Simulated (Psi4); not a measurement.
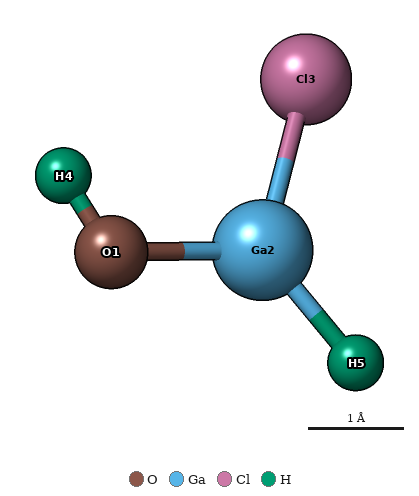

Figure 1. The input geometry (ball-and-stick view, seen at a tilt; atoms are numbered from 1 in the order of the input). Sticks mark near contacts. Bond lengths as drawn: Cl–Ga 2.14 Å, Ga–H 1.54 Å, Ga–O 1.77 Å and H–O 0.96 Å.

GaH2ClO: property calculation

System: GaH2ClO.
Method: wB97M-V/def2-SVP, RKS (Psi4 1.11).

The geometry comes from this level: PBE0-D4/def2-TZVP.

Input (input.dat):
```
memory 1600 MB

molecule molecule1 {
  0 1
  O     -1.152400     0.516000    -0.496900
  Ga     0.470000     0.208100     0.146200
  Cl     0.927500    -1.856600     0.504600
  H     -1.672300    -0.281800    -0.622300
  H      1.477200     1.340600     0.426900
  symmetry c1
}

set globals {
  basis                def2-SVP
  puream               true
  scf_type             pk
  dft_radial_points    35
  dft_spherical_points 110
}

e, wfn = energy("wb97m-v", return_wfn=True)
oeprop(wfn, "DIPOLE", "QUADRUPOLE", "MULLIKEN_CHARGES", "LOWDIN_CHARGES", title="WB97M-V")
print_variables()
```

Run on 1 thread of Intel Xeon (Emerald Rapids), 12 GiB of memory available, shared host.

Launched with:
```bash
psi4 -n 1 input.dat output.dat
```

Output:
```
Psi4 1.11 release

   => Loading Basis Set <=

    Name: DEF2-SVP
    Role: ORBITAL
    Keyword: BASIS

         ---------------------------------------------------------
                                   SCF
                              RKS Reference
                        1 Threads,   1525 MiB Core
         ---------------------------------------------------------

  ==> Geometry <==

    Molecular point group: c1
    Full point group: C1

    Geometry (in Angstrom), charge = 0, multiplicity = 1:

       Center              X                  Y                   Z               Mass
    ------------   -----------------  -----------------  -----------------  -----------------
         O           -1.531379267444     0.854454551066    -0.657495556295    15.994914619570
         GA           0.091020732556     0.546554551066    -0.014395556295    68.925573500000
         CL           0.548520732556    -1.518145448934     0.344004443705    34.968852682000
         H           -2.051279267444     0.056654551066    -0.782895556295     1.007825032230
         H            1.098220732556     1.679054551066     0.266304443705     1.007825032230

  Running in c1 symmetry.

  Rotational constants: A =      0.51299  B =      0.11340  C =      0.09287 [cm^-1]
  Rotational constants: A =  15379.12728  B =   3399.55593  C =   2784.12510 [MHz]
  Nuclear repulsion =  255.054728086578365

  Charge       = 0
  Multiplicity = 1
  Electrons    = 58
  Nalpha       = 29
  Nbeta        = 29

  ==> Algorithm <==

  SCF Algorithm Type is PK.
  DIIS enabled.
  MOM disabled.
  Fractional occupation disabled.
  Guess Type is SAD.
  Energy threshold   = 1.00e-06
  Density threshold  = 1.00e-06
  Integral threshold = 1.00e-12

  ==> Primary Basis <==

  Basis Set: DEF2-SVP
    Blend: DEF2-SVP
    Number of shells: 32
    Number of basis functions: 74
    Number of Cartesian functions: 79
    Spherical Harmonics?: true
    Max angular momentum: 2

  ==> DFT Potential <==

   => LibXC <=

    Version 7.1.2

   => Composite Functional: WB97M-V <=

    wB97M-V Hyb-GGA Exchange-Correlation Functional

    Deriv               =              1
    GGA                 =           TRUE
    Meta                =           TRUE

    Exchange Hybrid     =           TRUE
    MP2 Hybrid          =          FALSE

   => Exchange-Correlation Functionals <=

    1.0000   wB97M-V exchange-correlation functional

   => Exact (HF) Exchange <=

    0.8500            HF,LR [omega = 0.3000]
    0.1500               HF

   => LibXC Density Thresholds  <==

    XC_HYB_MGGA_XC_WB97M_V:  1.00E-13

   => VV10 Non-Local Parameters <=

    VV10 B              =     6.0000E+00
    VV10 C              =     1.0000E-02

   => Molecular Quadrature <=

    Radial Scheme          =       TREUTLER
    Pruning Scheme         =           NONE
    Nuclear Scheme         =       TREUTLER

    Blocking Scheme        =         OCTREE
    BS radius alpha        =              1
    Pruning alpha          =              1
    Radial Points          =             35
    Spherical Points       =            110
    Total Points           =          18742
    Total Blocks           =            193
    Max Points             =            256
    Max Functions          =             73
    Weights Tolerance      =       1.00E-15

  ==> Integral Setup <==

  Using in-core PK algorithm.
   Calculation information:
      Number of atoms:                   5
      Number of AO shells:              32
      Number of primitives:             70
      Number of atomic orbitals:        79
      Number of basis functions:        74

      Integral cutoff                 1.00e-12
      Number of threads:                 1

  Performing in-core PK
  Using 11555100 doubles for integral storage.
  We computed 124048 shell quartets total.
  Whereas there are 139656 unique shell quartets.

  Computing range-separated integrals for PK
  We computed 124048 wK shell quartets total.
  Whereas there are 139656 wK unique shell quartets.

  ==> DiskJK: Disk-Based J/K Matrices <==

    J tasked:                  Yes
    K tasked:                  Yes
    wK tasked:                 Yes
    Omega:               3.000E-01
    Memory [MiB]:             1063
    Schwarz Cutoff:          1E-12

  Cached 100.0% of DFT collocation blocks in 0.079 [GiB].

  Minimum eigenvalue in the overlap matrix is 2.3959734128E-02.
  Reciprocal condition number of the overlap matrix is 6.0417057663E-03.
    Using symmetric orthogonalization.

  ==> Pre-Iterations <==

  SCF Guess: Superposition of Atomic Densities via on-the-fly atomic UHF (no occupation information).

   -------------------------
    Irrep   Nso     Nmo
   -------------------------
     A         74      74
   -------------------------
    Total      74      74
   -------------------------

  ==> Iterations <==

                        Total Energy        Delta E     RMS |[F,P]|

   @RKS iter SAD: -2457.15078295166904   -2.45715e+03   0.00000e+00
   @RKS iter   1: -2459.35240695991342   -2.20162e+00   3.32635e-02 DIIS/ADIIS
   @RKS iter   2: -2450.09318020091769    9.25923e+00   1.02988e-01 ADIIS
   @RKS iter   3: -2460.61843861995158   -1.05253e+01   1.92727e-02 DIIS/ADIIS
   @RKS iter   4: -2460.99462533533415   -3.76187e-01   1.22410e-03 DIIS/ADIIS
   @RKS iter   5: -2460.99627623267997   -1.65090e-03   8.52122e-04 DIIS/ADIIS
   @RKS iter   6: -2460.99775081284042   -1.47458e-03   9.63592e-05 DIIS
   @RKS iter   7: -2460.99778509016460   -3.42773e-05   2.81563e-05 DIIS
   @RKS iter   8: -2460.99778832917855   -3.23901e-06   7.36921e-06 DIIS
   @RKS iter   9: -2460.99778868325029   -3.54072e-07   2.31345e-06 DIIS
   @RKS iter  10: -2460.99778872121396   -3.79637e-08   5.77935e-07 DIIS
  Energy and wave function converged.

  ==> Post-Iterations <==

   Electrons on quadrature grid:
      Ntotal   =   58.0010323920 ; deviation = 1.032e-03

    Orbital Energies [Eh]
    ---------------------

    Doubly Occupied:

       1A   -373.165470     2A   -101.829415     3A    -46.215873
       4A    -40.869328     5A    -40.865708     6A    -40.864410
       7A    -19.340468     8A     -9.627304     9A     -7.336073
      10A     -7.331453    11A     -7.330777    12A     -5.708735
      13A     -3.964559    14A     -3.956956    15A     -3.953518
      16A     -1.101847    17A     -0.995963    18A     -0.986512
      19A     -0.983785    20A     -0.983706    21A     -0.972688
      22A     -0.908890    23A     -0.613326    24A     -0.530385
      25A     -0.464088    26A     -0.437966    27A     -0.430677
      28A     -0.411535    29A     -0.404448

    Virtual:

      30A      0.030473    31A      0.060188    32A      0.112544
      33A      0.161390    34A      0.165320    35A      0.227256
      36A      0.319958    37A      0.322573    38A      0.377031
      39A      0.417659    40A      0.479866    41A      0.495233
      42A      0.538867    43A      0.638801    44A      0.734590
      45A      0.751596    46A      0.809728    47A      0.900498
      48A      0.909366    49A      0.932081    50A      0.967567
      51A      1.006777    52A      1.078427    53A      1.089128
      54A      1.131344    55A      1.164121    56A      1.258222
      57A      1.355888    58A      1.441680    59A      1.559572
      60A      1.629153    61A      1.710576    62A      1.758361
      63A      1.934263    64A      2.114113    65A      2.125095
      66A      2.148010    67A      2.244966    68A      2.342844
      69A      2.514165    70A      2.794409    71A      3.018499
      72A      3.076418    73A      3.241390    74A      3.807704

    Final Occupation by Irrep:
              A
    DOCC [    29 ]
    NA   [    29 ]
    NB   [    29 ]

  @RKS Final Energy: -2460.99778872121396

   => Energetics <=

    Nuclear Repulsion Energy =            255.0547280865783648
    One-Electron Energy =               -3932.2044322645970169
    Two-Electron Energy =                1304.2574481329579612
    DFT Exchange-Correlation Energy =     -88.3467586977615582
    Empirical Dispersion Energy =           0.0000000000000000
    VV10 Nonlocal Energy =                  0.2412260216083442
    Total Energy =                      -2460.9977887212139649

Computation Completed

Properties will be evaluated at   0.000000,   0.000000,   0.000000 [a0]

Properties computed using the SCF density matrix

 Multipole Moments:

 ------------------------------------------------------------------------------------
     Multipole            Electronic (a.u.)      Nuclear  (a.u.)        Total (a.u.)
 ------------------------------------------------------------------------------------

 L = 1.  Multiply by 2.5417464519 to convert [e a0] to [Debye]
 Dipole X            :          1.9684266           -1.9985696           -0.0301431
 Dipole Y            :          0.6765536           -0.5554586            0.1210950
 Dipole Z            :          0.6861712           -0.7081602           -0.0219891
 Magnitude           :                                                    0.1267127

 ------------------------------------------------------------------------------------

	total time  =         35 seconds =       0.58 minutes

Properties will be evaluated at   0.000000,   0.000000,   0.000000 [a0]

Properties computed using the WB97M-V density matrix

 Multipole Moments:

 ------------------------------------------------------------------------------------
     Multipole            Electronic (a.u.)      Nuclear  (a.u.)        Total (a.u.)
 ------------------------------------------------------------------------------------

 L = 1.  Multiply by 2.5417464519 to convert [e a0] to [Debye]
 Dipole X            :          1.9684266           -1.9985696           -0.0301431
 Dipole Y            :          0.6765536           -0.5554586            0.1210950
 Dipole Z            :          0.6861712           -0.7081602           -0.0219891
 Magnitude           :                                                    0.1267127

 L = 2.  Multiply by 1.3450342976 to convert [e a0^2] to [Debye ang]
 Quadrupole XX       :       -131.2861041          105.5125312          -25.7735729
 Quadrupole XY       :         79.2308704          -76.2582836            2.9725868
 Quadrupole XZ       :        -47.6429353           46.8544081           -0.7885273
 Quadrupole YY       :       -232.4704490          203.9241145          -28.5463345
 Quadrupole YZ       :         48.6860629          -47.1871629            1.4989000
 Quadrupole ZZ       :        -46.8328720           21.9993125          -24.8335595
 Traceless XX        :          5.5770376           -4.9661215            0.6109161
 Traceless YY        :        -95.6073073           93.4454618           -2.1618455
 Traceless ZZ        :         90.0302697          -88.4793402            1.5509294

 ------------------------------------------------------------------------------------
  Mulliken Charges: (a.u.)
   Center  Symbol    Alpha    Beta     Spin     Total
       1     O     4.21377  4.21377  0.00000 -0.42753
       2    GA    15.21897 15.21897  0.00000  0.56205
       3    CL     8.62712  8.62712  0.00000 -0.25425
       4     H     0.40411  0.40411  0.00000  0.19178
       5     H     0.53602  0.53602  0.00000 -0.07205

   Total alpha = 29.00000, Total beta = 29.00000, Total charge =  0.00000

  Lowdin Charges: (a.u.)
   Center  Symbol    Alpha    Beta     Spin     Total
       1     O     4.08860  4.08860  0.00000 -0.17720
       2    GA    15.43362 15.43362  0.00000  0.13277
       3    CL     8.48715  8.48715  0.00000  0.02571
       4     H     0.45570  0.45570  0.00000  0.08861
       5     H     0.53494  0.53494  0.00000 -0.06989

  Total alpha = 29.00000, Total beta = 29.00000, Total charge =  0.00000

  Variable Map:
  ----------------------------------------------------------------------------
  "CURRENT ENERGY"              =>   -2460.997788721214
  "CURRENT REFERENCE ENERGY"    =>   -2460.997788721214
  "DD SOLVATION ENERGY"         =>       0.000000000000
  "DFT FUNCTIONAL TOTAL ENERGY" =>   -2460.997788721214
  "DFT TOTAL ENERGY"            =>   -2460.997788721214
  "DFT VV10 ENERGY"             =>       0.241226021608
  "DFT XC ENERGY"               =>     -88.346758697762
  "GRID ELECTRONS ALPHA"        =>      29.000516196010
  "GRID ELECTRONS BETA"         =>      29.000516196010
  "GRID ELECTRONS TOTAL"        =>      58.001032392020
  "NUCLEAR REPULSION ENERGY"    =>     255.054728086578
  "ONE-ELECTRON ENERGY"         =>   -3932.204432264597
  "PCM POLARIZATION ENERGY"     =>       0.000000000000
  "PE ENERGY"                   =>       0.000000000000
  "SCF ITERATION ENERGY"        =>   -2460.997788721214
  "SCF ITERATIONS"              =>      10.000000000000
  "SCF TOTAL ENERGY"            =>   -2460.997788721214
  "TWO-ELECTRON ENERGY"         =>    1304.257448132958
  "XC GRID RADIAL POINTS"       =>      35.000000000000
  "XC GRID SPHERICAL POINTS"    =>     110.000000000000
  "XC GRID TOTAL POINTS"        =>   18742.000000000000

  Array Variable Map:
  ----------------------------------------------------------------------------
  "CURRENT DIPOLE"              =>      -0.030143082787 ... -0.021989094827 1 by 3
  "SCF DIPOLE"                  =>      -0.030143082787 ... -0.021989094827 1 by 3
  "SCF TOTAL ENERGIES"          =>   -2457.150782951669 ... -2460.997788721214 1 by 11
  "WB97M-V DIPOLE"              =>      -0.030143082787 ... -0.021989094827 1 by 3
  "WB97M-V QUADRUPOLE"          =>     -25.773572874530 ... -24.833559524234 1 by 6

    Psi4 run time: 0:00:34.78
```

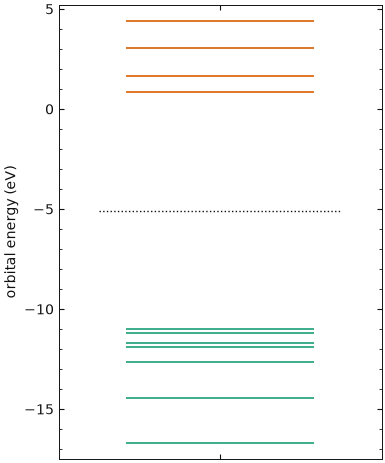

Figure 2. Orbital energies near the frontier; the dotted line parts filled from empty levels, and levels within 0.02 eV of each other stand side by side. Highest filled −11.01 eV, lowest empty 0.83 eV, 11.84 eV apart.

Summary:

| quantity | value |
| --- | --- |
| outcome | converged |
| total energy | −2460.997789 hartree |
| basis functions | 74 |
| HOMO | −11.01 eV |
| LUMO | 0.83 eV |
| dipole moment | 0.32 D |
| wall time | 36 s |
| peak memory | 0.38 GiB |
